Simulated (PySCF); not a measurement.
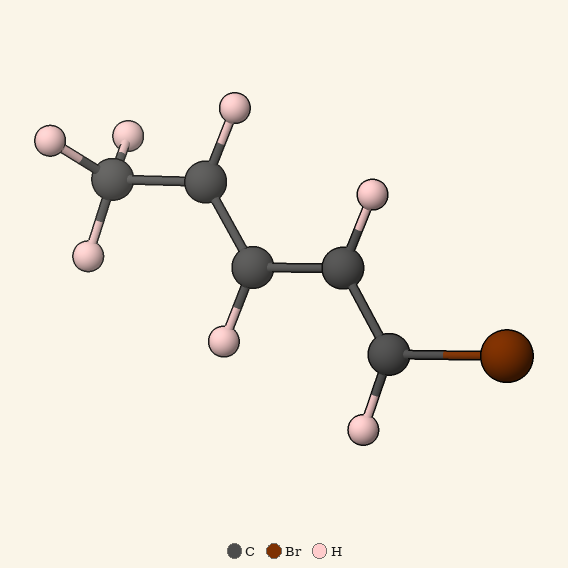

Computed geometry: GFN2-xTB optimisation. No frequency run is at hand to confirm it as a minimum. Level of theory: ωB97X-D/def2-SVPD, gas phase (PySCF 2.14.0). Excitations: vertical, linear response.

Computed properties:

The species is C5H7Br (`C/C=C/C=C/Br`).
- dipole moment: 2.42 D
- HOMO energy (Kohn–Sham orbital): −8.22 eV
- LUMO energy (Kohn–Sham orbital): 0.72 eV
- HOMO–LUMO gap: 8.95 eV
- mean static polarisability: 94.0 bohr³
- lowest vertical singlet excitation: 5.46 eV
- its oscillator strength: 0.915

The geometry is semi-empirical. Around Br such bond lengths and angles can be off by a tenth of an ångström or more and by several degrees, and values that hang on the shape move with them.

Cost: the TDDFT wB97X-D/def2-SVPD run behind this (13 atoms in its input) took 32 s (wall time) on one thread (processor not recorded).
